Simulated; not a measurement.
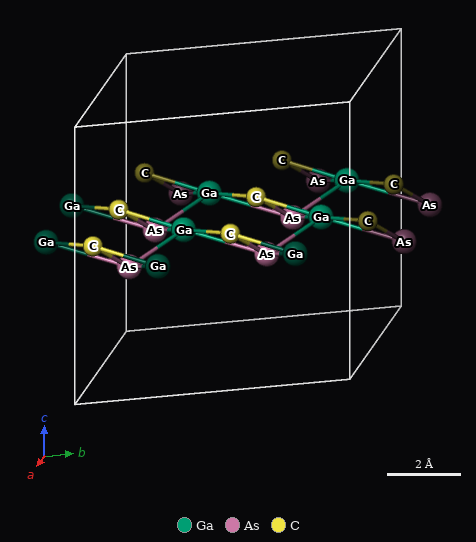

Fig. 1: The structure (ball-and-stick view of the 2 × 2 repeat of the cell, with the vacuum cut short, seen slightly off an axis; neighbours outside the cell are drawn fainter). Near neighbours in the crystal (not all of them lie inside the picture): Ga has 3 As at 2.40 Å and 2 C at 2.07 Å; As has 1 C at 1.79 Å and 3 Ga at 2.40 Å; C has 1 As at 1.79 Å and 2 Ga at 2.07 Å.

**Single-point calculation, with input and output: GaAsC (part 1 of 2)**

GaAsC (slab, 3 atoms in the cell), computed with DFT PBE+D3(BJ), scalar-relativistic, plane waves, PAW, spin-polarised.

Figures and captions count atoms from 1; the log counts them from 0 in places.

### What the program printed
```
Engine: dft, x86_64-unknown-linux-gnu
Pseudopotentials: kind: paw
Pseudopotential: Ga, paw, valence charge 13, recommended cutoff 420 eV (normal), Ga.paw
Pseudopotential: As, paw, valence charge 15, recommended cutoff 420 eV (normal), As.paw
Pseudopotential: C, paw, valence charge 4, recommended cutoff 420 eV (normal), C.paw
Functional definition: PBE
  parameter kappa = 0.804
  parameter beta = 0.06672455060314922
  exchange = pbe_x(kappa = kappa, mu = beta*pi^2/3)
  correlation = pbe_c(beta = beta)
Crystal: 3 atoms, lattice volume = 246.596 Å³
Basis set: ecut = 420 eV, 4883 PW (Γ), exchange–correlation on 54×54×240 points (8 copies of the dense FFT grid, shifted against one another)
Bands: 21, of which v1, the nominal top of the filled ones, is band 16 counted from 1 (15 counted from 0)
Symmetry: 2 space group operations
k-points: 25 of 81 (time reversal used)
Non-local potential: Ga, projectors of the file, l = 0: 2, l = 1: 2, l = 2: 3, l = 3: 1
Non-local potential: As, projectors of the file, l = 0: 2, l = 1: 2, l = 2: 3, l = 3: 1
Non-local potential: C, projectors of the file, l = 0: 2, l = 1: 2, l = 2: 1
PAW form: soft (Blöchl's): semilocal exchange-correlation on the pseudo side does not see the compensation charge
PAW one-centre angular grid: Ga, 590 points (default); XC on 64 Gauss nodes
PAW one-centre angular grid: As, 590 points (default); XC on 64 Gauss nodes
PAW one-centre angular grid: C, 110 points (default); XC on 64 Gauss nodes
Initial density: superposition of atomic densities (neutral atoms: chi_scale 0, normalization atom)
Starting moments: Σ|m| = 2 μB on 1 of 3 sites
Initial wavefunctions: pseudopotential atomic-orbital guess
Functional: x = pbe(κ = 0.804, μ = 0.2195149727645171), c = pbe(β = 0.06672455060314922)
SCF iter   1: F=—  HF=-8886.267502 eV  |F-HF|=—  |Δ(HF+E_count)|=         —  Δρ=3.56e-2 (↑1.13e-2 ↓3.56e-2)  dr2=7.98e0  dr2_m=6.18e-1  M=0.297 μB ∫|m|=0.737 μB  β_m=0.30  ethr=3.10e-3  p=0.000 e·Å  D=6.57e-6 V/Å  ΔV_dip=-0.00 eV  dr2_dipole=1.39e-1  V_vac-E_F(+/−)=6.46/6.46 eV  ⟨swp⟩=7.3  Hψ=5776  notcnv=0
efield: sawtooth ramp at fractional position 0.7329 (placed from the atoms, in the widest stretch of the axis that holds none; the zero of the levels goes with the place), width 0.0400; the density the first Hamiltonian is built on has a dipole p = 0.000 e·Å; the dipole correction subtracts the counter field D = 6.57e-6 V/Å, which shifts the + side's vacuum level by -0.00 eV against the − side's; the planar-averaged density in the ramp window peaks in size at 5.2e-6 e/Å³
preconditioner: auto → LDOS  [metal: Δε(μ)=0.030 eV  Ē_g=13.806 eV  σ=0.050 eV  W_gap=0.31  n_scr=40 (ndim 8)  ℏωp=11.1 eV  f_vac=0.720  D(μ)=1.23/eV (n_scr^D=4)]
spin=Collinear: LDOS preconditioning applied to the charge; magnetization (m = ρ↑ − ρ↓) channel mixes plain (no charge-response kernel on spin).
SCF iter   2: F=—  HF=-8885.681999 eV  |F-HF|=—  |Δ(HF+E_count)|=   5.86e-1  Δρ=2.45e-2 (↑7.51e-3 ↓2.45e-2)  dr2=3.44e0  dr2_m=3.27e-1  M=0.265 μB ∫|m|=0.591 μB  β_m=0.30  ethr=3.10e-3  p=-0.019 e·Å  D=-1.41e-2 V/Å  ΔV_dip=0.25 eV  dr2_dipole=5.53e-2  V_vac-E_F(+/−)=5.86/5.61 eV  ⟨swp⟩=2.6  Hψ=1845  notcnv=0  defer=44  κ⁻¹=1.0e0(r=1)
preconditioner: auto → Resta (q_TF=auto, 1.941 Å⁻¹)  ε∞=1.6  [insulator: Δε(μ)=0.066 eV  Ē_g=13.774 eV  σ=0.050 eV  W_gap=0.58  n_scr=40 (ndim 8)  ℏωp=11.1 eV  f_vac=0.727  D(μ)=1.13/eV (n_scr^D=4)  ε∞_Penn≈1.6  vacuum switching on, ρ_ref=1.4e-2 e/Å³]
spin=Collinear: Resta preconditioning applied to the charge; magnetization (m = ρ↑ − ρ↓) channel mixes plain (no charge-response kernel on spin).
SCF iter   3: F=—  HF=-8885.165503 eV  |F-HF|=—  |Δ(HF+E_count)|=   5.16e-1  Δρ=1.11e-2 (↑1.11e-2 ↓9.27e-3)  dr2=9.41e-2  dr2_m=2.09e-1  M=0.186 μB ∫|m|=0.499 μB  β_m=0.30  ethr=3.10e-3  p=-0.050 e·Å  D=-3.67e-2 V/Å  ΔV_dip=0.65 eV  dr2_dipole=1.59e-3  V_vac-E_F(+/−)=4.75/4.10 eV  ⟨swp⟩=4.2  Hψ=2128  notcnv=0  defer=45  κ⁻¹=2.2e-3(r=2)
SCF iter   4: F=—  HF=-8885.261899 eV  |F-HF|=—  |Δ(HF+E_count)|=   9.64e-2  Δρ=8.65e-3 (↑6.85e-3 ↓8.65e-3)  dr2=4.05e-2  dr2_m=1.32e-1  M=0.129 μB ∫|m|=0.417 μB  β_m=0.30  ethr=2.94e-4  p=-0.033 e·Å  D=-2.45e-2 V/Å  ΔV_dip=0.43 eV  dr2_dipole=1.87e-3  V_vac-E_F(+/−)=4.86/4.43 eV  ⟨swp⟩=3.3  Hψ=2069  notcnv=0  defer=43  κ⁻¹=6.4e-4(r=3)
SCF iter   5: F=—  HF=-8885.316692 eV  |F-HF|=—  |Δ(HF+E_count)|=   5.48e-2  Δρ=6.26e-3 (↑5.83e-3 ↓6.26e-3)  dr2=6.98e-3  dr2_m=8.12e-2  M=0.122 μB ∫|m|=0.349 μB  β_m=0.30  ethr=1.27e-4  p=-0.039 e·Å  D=-2.88e-2 V/Å  ΔV_dip=0.51 eV  dr2_dipole=3.02e-4  V_vac-E_F(+/−)=4.78/4.27 eV  ⟨swp⟩=2.2  Hψ=1330  notcnv=0  defer=44  κ⁻¹=1.3e-4(r=4)
SCF iter   6: F=—  HF=-8885.352719 eV  |F-HF|=—  |Δ(HF+E_count)|=   3.60e-2  Δρ=4.74e-3 (↑4.74e-3 ↓4.68e-3)  dr2=4.39e-4  dr2_m=5.00e-2  M=0.118 μB ∫|m|=0.295 μB  β_m=0.30  ethr=2.18e-5  p=-0.045 e·Å  D=-3.29e-2 V/Å  ΔV_dip=0.58 eV  dr2_dipole=1.84e-6  V_vac-E_F(+/−)=4.74/4.16 eV  ⟨swp⟩=2.1  Hψ=1519  notcnv=0  defer=43  κ⁻¹=1.6e-5(r=5)
SCF iter   7: F=—  HF=-8885.374508 eV  |F-HF|=—  |Δ(HF+E_count)|=   2.18e-2  Δρ=3.77e-3 (↑3.67e-3 ↓3.77e-3)  dr2=1.17e-4  dr2_m=3.12e-2  M=0.114 μB ∫|m|=0.251 μB  β_m=0.45  ethr=1.37e-6  p=-0.044 e·Å  D=-3.25e-2 V/Å  ΔV_dip=0.57 eV  dr2_dipole=4.09e-6  V_vac-E_F(+/−)=4.71/4.14 eV  ⟨swp⟩=2.9  Hψ=1864  notcnv=0  defer=43
Mixer restart at iter 7: flushing history
spin-set hold released at iteration 7 (site moments contracting): the magnetisation degrees of freedom join the quasi-Newton model from the next iteration; the mixer history was flushed
SCF iter   8: F=—  HF=-8885.393260 eV  |F-HF|=—  |Δ(HF+E_count)|=   1.88e-2  Δρ=2.62e-3 (↑2.59e-3 ↓2.62e-3)  dr2=4.29e-5  dr2_m=1.54e-2  M=0.106 μB ∫|m|=0.200 μB  β_m=0.30  ethr=3.65e-7  p=-0.045 e·Å  D=-3.30e-2 V/Å  ΔV_dip=0.58 eV  dr2_dipole=1.83e-8  V_vac-E_F(+/−)=4.72/4.14 eV  ⟨swp⟩=3.0  Hψ=1849  notcnv=0  defer=43  κ⁻¹=1.0e0(r=1)
density mixer auto → broyden: gapped, with many states about μ (density of states about μ 0.63 of a free-electron gas's, 40 screened modes)
SCF iter   9: F=—  HF=-8885.412310 eV  |F-HF|=—  |Δ(HF+E_count)|=   1.90e-2  Δρ=5.37e-4 (↑5.37e-4 ↓5.36e-4)  dr2=1.21e-4  dr2_m=6.29e-4  M=0.047 μB ∫|m|=0.073 μB  β_m=0.30  ethr=1.34e-7  p=-0.045 e·Å  D=-3.31e-2 V/Å  ΔV_dip=0.58 eV  dr2_dipole=4.59e-6  V_vac-E_F(+/−)=4.73/4.15 eV  ⟨swp⟩=4.0  Hψ=2874  notcnv=0  defer=43  κ⁻¹=7.8e-3(r=2)
SCF iter  10: F=—  HF=-8885.413090 eV  |F-HF|=—  |Δ(HF+E_count)|=   7.80e-4  Δρ=3.97e-4 (↑3.97e-4 ↓3.60e-4)  dr2=3.22e-5  dr2_m=3.16e-4  M=0.034 μB ∫|m|=0.052 μB  β_m=0.44  ethr=1.34e-7  p=-0.046 e·Å  D=-3.36e-2 V/Å  ΔV_dip=0.59 eV  dr2_dipole=3.92e-9  V_vac-E_F(+/−)=4.73/4.14 eV  ⟨swp⟩=3.3  Hψ=2042  notcnv=0  defer=43  κ⁻¹=2.7e-3(r=3)
SCF iter  11: F=—  HF=-8885.414002 eV  |F-HF|=—  |Δ(HF+E_count)|=   9.11e-4  Δρ=1.75e-4 (↑1.75e-4 ↓1.73e-4)  dr2=4.68e-6  dr2_m=6.78e-5  M=0.014 μB ∫|m|=0.020 μB  β_m=1.20  ethr=1.01e-7  p=-0.046 e·Å  D=-3.37e-2 V/Å  ΔV_dip=0.59 eV  dr2_dipole=2.66e-9  V_vac-E_F(+/−)=4.73/4.14 eV  ⟨swp⟩=3.3  Hψ=2135  notcnv=0  defer=43  κ⁻¹=1.3e-3(r=4)
SCF iter  12: F=—  HF=-8885.414204 eV  |F-HF|=—  |Δ(HF+E_count)|=   2.02e-4  Δρ=4.64e-5 (↑3.99e-5 ↓4.64e-5)  dr2=1.86e-6  dr2_m=3.82e-6  M=0.009 μB ∫|m|=0.010 μB  β_m=1.20  ethr=1.46e-8  p=-0.046 e·Å  D=-3.37e-2 V/Å  ΔV_dip=0.59 eV  dr2_dipole=1.40e-9  V_vac-E_F(+/−)=4.73/4.14 eV  ⟨swp⟩=3.0  Hψ=2114  notcnv=0  defer=43  κ⁻¹=1.0e-3(r=5)
SCF iter  13: F=—  HF=-8885.414217 eV  |F-HF|=—  |Δ(HF+E_count)|=   1.27e-5  Δρ=1.93e-5 (↑1.93e-5 ↓1.85e-5)  dr2=1.66e-7  dr2_m=7.74e-7  M=0.005 μB ∫|m|=0.005 μB  β_m=1.20  ethr=5.81e-9  p=-0.046 e·Å  D=-3.37e-2 V/Å  ΔV_dip=0.59 eV  dr2_dipole=5.95e-9  V_vac-E_F(+/−)=4.73/4.14 eV  ⟨swp⟩=3.0  Hψ=1679  notcnv=0  defer=43  κ⁻¹=2.4e-5(r=6)
SCF iter  14: F=—  HF=-8885.414220 eV  |F-HF|=—  |Δ(HF+E_count)|=   3.36e-6  Δρ=1.41e-5 (↑1.41e-5 ↓1.36e-5)  dr2=6.77e-8  dr2_m=4.22e-7  M=0.004 μB ∫|m|=0.004 μB  β_m=1.20  ethr=3.13e-10  p=-0.046 e·Å  D=-3.37e-2 V/Å  ΔV_dip=0.59 eV  dr2_dipole=4.35e-10  V_vac-E_F(+/−)=4.73/4.14 eV  ⟨swp⟩=12.4  Hψ=5557  notcnv=0  κ⁻¹=1.7e-6(r=7)
SCF iter  15: F=—  HF=-8885.414222 eV  |F-HF|=—  |Δ(HF+E_count)|=   2.36e-6  Δρ=1.14e-5 (↑1.14e-5 ↓1.08e-5)  dr2=6.41e-8  dr2_m=2.65e-7  M=0.003 μB ∫|m|=0.003 μB  β_m=1.20  ethr=2.12e-10  p=-0.046 e·Å  D=-3.37e-2 V/Å  ΔV_dip=0.59 eV  dr2_dipole=5.90e-10  V_vac-E_F(+/−)=4.73/4.14 eV  ⟨swp⟩=5.2  Hψ=3814  notcnv=0  κ⁻¹=1.2e-7(r=8)
SCF iter  16: F=—  HF=-8885.414225 eV  |F-HF|=—  |Δ(HF+E_count)|=   2.34e-6  Δρ=6.61e-6 (↑6.61e-6 ↓6.20e-6)  dr2=1.30e-8  dr2_m=9.02e-8  M=0.002 μB ∫|m|=0.002 μB  β_m=1.20  ethr=2.00e-10  p=-0.046 e·Å  D=-3.37e-2 V/Å  ΔV_dip=0.59 eV  dr2_dipole=5.73e-11  V_vac-E_F(+/−)=4.73/4.14 eV  ⟨swp⟩=6.7  Hψ=4491  notcnv=0  κ⁻¹=7.6e-8(r=8)
SCF iter  17: F=—  HF=-8885.414225 eV  |F-HF|=—  |Δ(HF+E_count)|=   6.29e-7  Δρ=1.23e-6 (↑1.23e-6 ↓1.06e-6)  dr2=8.92e-10  dr2_m=2.62e-9  M=0.000 μB ∫|m|=0.000 μB  β_m=1.20  ethr=4.08e-11  p=-0.046 e·Å  D=-3.37e-2 V/Å  ΔV_dip=0.59 eV  dr2_dipole=1.72e-12  V_vac-E_F(+/−)=4.73/4.14 eV  ⟨swp⟩=6.0  Hψ=4497  notcnv=0  κ⁻¹=1.5e-6(r=8)
SCF iter  18: F=—  HF=-8885.414225 eV  |F-HF|=—  |Δ(HF+E_count)|=   3.12e-8  Δρ=2.84e-7 (↑2.84e-7 ↓1.93e-7)  dr2=1.71e-10  dr2_m=7.03e-11  M=0.000 μB ∫|m|=0.000 μB  β_m=0.30  ethr=2.79e-12  p=-0.046 e·Å  D=-3.37e-2 V/Å  ΔV_dip=0.59 eV  dr2_dipole=2.93e-12  V_vac-E_F(+/−)=4.73/4.14 eV  ⟨swp⟩=4.3  Hψ=3124  notcnv=0  κ⁻¹=1.2e-6(r=8)
SCF iter  19: F=-8885.414225 eV  HF=-8885.414225 eV  |F-HF|=1.24e-9  |Δ(HF+E_count)|=   7.01e-9  Δρ=8.85e-8 (↑8.85e-8 ↓8.83e-8)  dr2=2.11e-11  dr2_m=9.90e-12  M=-0.000 μB ∫|m|=0.000 μB  ethr=1.00e-12  p=-0.046 e·Å  D=-3.37e-2 V/Å  ΔV_dip=0.59 eV  dr2_dipole=1.56e-13  V_vac-E_F(+/−)=4.73/4.14 eV  ⟨swp⟩=3.7  Hψ=2835  notcnv=0
SCF 1 converged in 19 iterations: F = -8885.414225 eV  dr2 = 2.11e-11
  greatest PAW one-centre occupation: 0.999 electrons in one spin orbital (limit 2), on the As atom at site 1 (counted from 0), in its partial waves of l = 2
```

Cost: the PBE+D3(BJ) single point behind this (3 atoms in its input) took 27 s of wall time on one thread of Intel Xeon 6975P-C (Granite Rapids), with a peak memory of 0.67 GiB. Launch command: `dft run input.yaml --threads 1 --pin off --max-ram 3072MiB --backend cpu --events-out ev --progress --plain --runs-dir out`. The host was shared with other jobs. The program was a development build.
